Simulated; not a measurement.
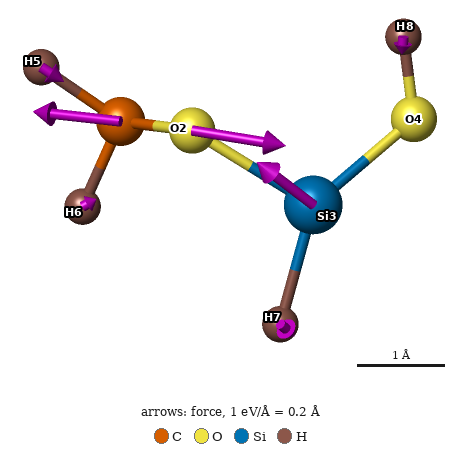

Starting geometry of CH4O2Si with the computed forces as purple arrows. The picture is a ball-and-stick view, seen face on.

The run was meant to prepare an end point of a later path (hydrogen shift) calculation, from a guessed geometry; whether the relaxed structure still is that end point isn't judged here.

Level of theory: RHF/6-31G*.

The input:
```yaml
crystal:
  periodic: [false, false, false]
  atoms:
    - { symbol: C, position_ang: [-0.433, 1.0007, -0.1912] }
    - { symbol: O, position_ang: [0.7867, 0.4248, -0.0754] }
    - { symbol: Si, position_ang: [0.9599, -0.7408, 1.0735] }
    - { symbol: O, position_ang: [0.5645, -2.1742, 0.4416] }
    - { symbol: H, position_ang: [-0.4191, 1.7765, -1.0266] }
    - { symbol: H, position_ang: [-0.7621, 1.5876, 0.7153] }
    - { symbol: H, position_ang: [0.81202, -0.09702, 2.35306] }
    - { symbol: H, position_ang: [0.6207, -2.2484, -0.525] }
basis:
  gaussian: { orbitals: "6-31G*" }
hamiltonian:
  xc: hf
relax:
  f_tol: 0.02
  max_steps: 50
```

Command:
```bash
dft run input.yaml --threads 1 --pin off --max-ram 2048MiB --backend cpu --events-out ev --progress --plain --runs-dir out
```

Is this structure relaxed? If not, where do the atoms go?

It isn't relaxed: the largest force vector, on O atoms, is 5.60 eV/Å. The final displacements have little in common with the starting forces (cosine between the two patterns −0.01). After 26 accepted moves (30 points after the start) the energy has fallen by 99.5 kcal/mol. The largest force component goes from 4.8 to 0.0064 eV/Å. The line search rejected the trial steps at points 12, 17, 21, 27 of the run, counted from 0. H6 moves most after the best rigid fit: 1.57 Å. Largest moves by element: H 1.57 Å, O 0.69 Å, Si 0.63 Å, C 0.28 Å. Near-neighbour distances that change, for instance: O2–Si3 1.646 → 2.268 Å, C1–Si3 2.564 → 3.069 Å, C1–O2 1.354 → 1.195 Å, Si3–O4 1.616 → 1.687 Å. Bonds break: O2–Si3 (1.65 → 2.27 Å). Among the angles between lasting bonds that change: O4–Si3–H7 136.0° → 96.7°, H5–C1–H6 103.8° → 118.5°, O2–C1–H5 109.9° → 120.2°. Among other motions, groups turn about Si3–O4 by about 25°.

The run behind this (8 atoms in its input) needed 28 s of wall time on one thread of Intel Xeon Platinum 8488C (Sapphire Rapids), with a peak memory of 0.14 GiB. The host was shared, and the program was a development build.
